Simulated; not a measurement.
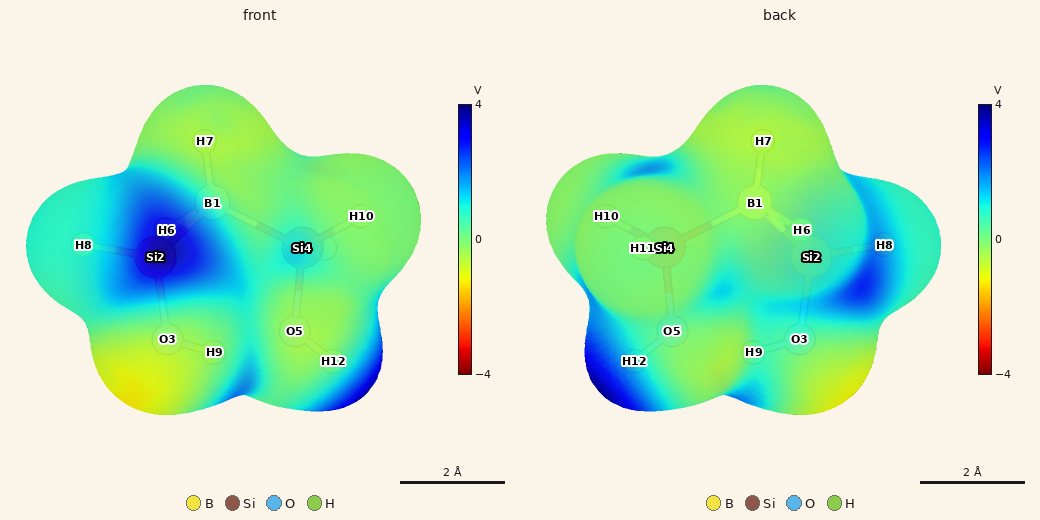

The picture shows: BH7O2Si2. The molecular electrostatic potential painted on the density surface at 0.004 e/bohr³, seen from the front and from behind; the colour scale runs from red (negative) to blue (positive).

Geometry: PBE0-D4/def2-TZVP.

All numbers below come from RKS PBE0-D4/def2-TZVPP.

```xyz
12

B    -1.1904    0.0366    0.4702
Si   -1.0838   -0.4110   -1.3505
O     0.2915   -0.2733   -2.1888
Si    0.5899    0.0554    1.3408
O     1.7408    0.0242    0.0975
H    -1.3393    1.1189   -0.1975
H    -2.2048   -0.1965    1.0585
H    -2.1639   -0.4464   -2.3724
H     1.0551   -0.1898   -1.5791
H     0.8261   -1.1335    2.2135
H     0.8969    1.2494    2.1848
H     2.6593    0.1109    0.3567
```

Where is the surface potential most negative and most positive?

The most negative region (about −1.2 V) lies over O3, the most positive (about +3.7 V) over Si2 and H12. O3 is a likely acceptor of a hydrogen bond.

Time and hardware: the PBE0-D4/def2-TZVPP single point behind this (12 atoms in its input) took 6 s of wall time on 4 threads of Arm Neoverse V1. Command: `dft run in.yaml --threads 4 --pin off --events-out ev --progress --plain --max-ram 10444MiB`. The host was shared, and the program was a development build.
